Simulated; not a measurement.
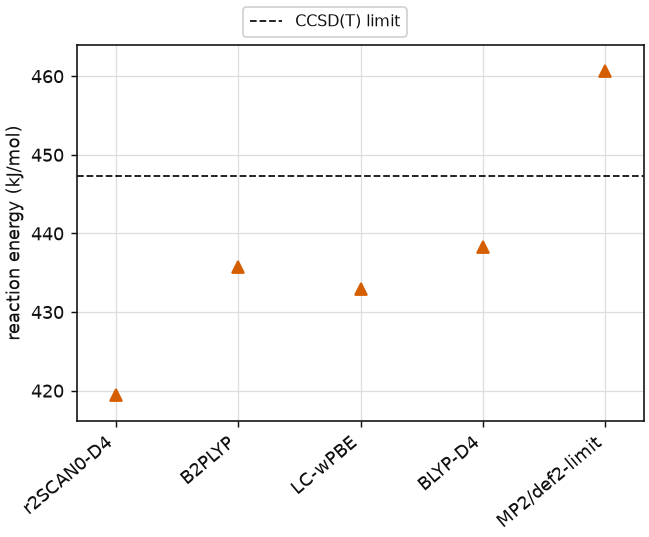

Electronic reaction energy of C₂H₇BOSi (CC1B[SiH2]O1) → CH₅BOSi (B1CO[SiH2]1) + CH₂ ([CH2]) [triplet] (SMILES in brackets) at several levels (functionals in def2-TZVPP unless a basis is named), isolated molecules at PBE0-D4 triple-zeta geometries, minima by their frequencies, no zero-point or thermal terms. The line is frozen-core CCSD(T) at the basis limit (MP2 extrapolated from triple and quadruple zeta, plus CCSD(T) less MP2 in a smaller set). B2PLYP holds a correlation term that converges slowly with the basis, so part of the distance to the limit is basis error. No dispersion term is added to B2PLYP and LC-wPBE. The limit lies 11.0 kJ/mol from CCSD(T)/def2-TZVPP, so the line itself is uncertain by a part of that.

**What do zero-point energy and temperature add?**

Zero-point change −29.1 kJ/mol; at 298.15 K and 1 bar the CCSD(T) limit plus thermal terms gives an enthalpy of reaction of 424.4 and a free energy of 376.2 kJ/mol (harmonic PBE0-D4 modes, ideal gas).

**Give the values.**

```
         level  kJ/mol  less CCSD(T) limit
    r2SCAN0-D4   419.4               −27.9
        B2PLYP   435.7               −11.6
       LC-wPBE   432.9               −14.4
       BLYP-D4   438.3                −9.0
MP2/def2-limit   460.7                13.4
 CCSD(T) limit   447.3                 0.0
```

Note: other spin states of the triplet species weren't compared here.
